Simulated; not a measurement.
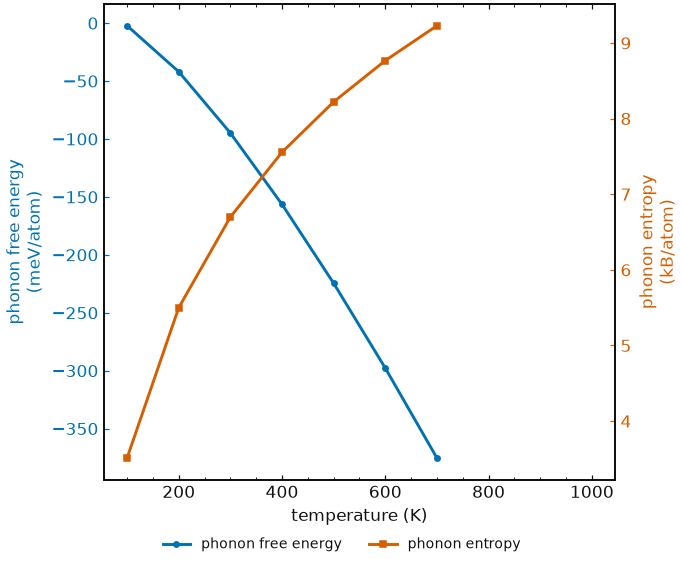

Plotted: phonon free energy and phonon entropy against temperature for EuI₂, space group Fm-3m (No. 225) (cell built by us, not taken from a database).

The given structure:
```
CELL_PARAMETERS angstrom
0.00000 3.89927 3.89927
3.89927 0.00000 3.89927
3.89927 3.89927 0.00000
ATOMIC_POSITIONS crystal
Eu 0.00000 0.00000 0.00000
I 0.25000 0.25000 0.25000
I 0.75000 0.75000 0.75000
```

Calculation: plane-wave density functional theory, PAW datasets, Gaussian smearing 0.05 eV: harmonic lattice thermodynamics at fixed volume from displacements in the supercell given; kB is Boltzmann's constant. Level: PBEsol, collinear spin. The state reached is ferromagnetic.

| setting | value |
| --- | --- |
| PAW set | soft_2 |
| wave cutoff | 420 eV |
| k mesh of unit cell | 6×6×6 |
| supercell | (2, 2, 2) |

The points at temperature 800 K, 900 K and 1000 K are left out of the plot. What values does the calculation give there?

```json
{"temperature (K)": "800", "phonon free energy (meV/atom)": "-457", "phonon entropy (kB/atom)": "9.628"}
{"temperature (K)": "900", "phonon free energy (meV/atom)": "-541", "phonon entropy (kB/atom)": "9.981"}
{"temperature (K)": "1000", "phonon free energy (meV/atom)": "-629", "phonon entropy (kB/atom)": "10.297"}
```

The PBEsol phonon run behind this needed 9.9 min of wall time on 4 threads of Intel Xeon at 2.5 GHz (Skylake/Cascade Lake), with a peak memory of 7.1 GiB. Launch command: `dft run input.yaml --threads 4 --pin off --max-ram 8192MiB --backend cpu --events-out ev --progress --plain --runs-dir out`. The host was shared, so the time is rough. The program was a development build.
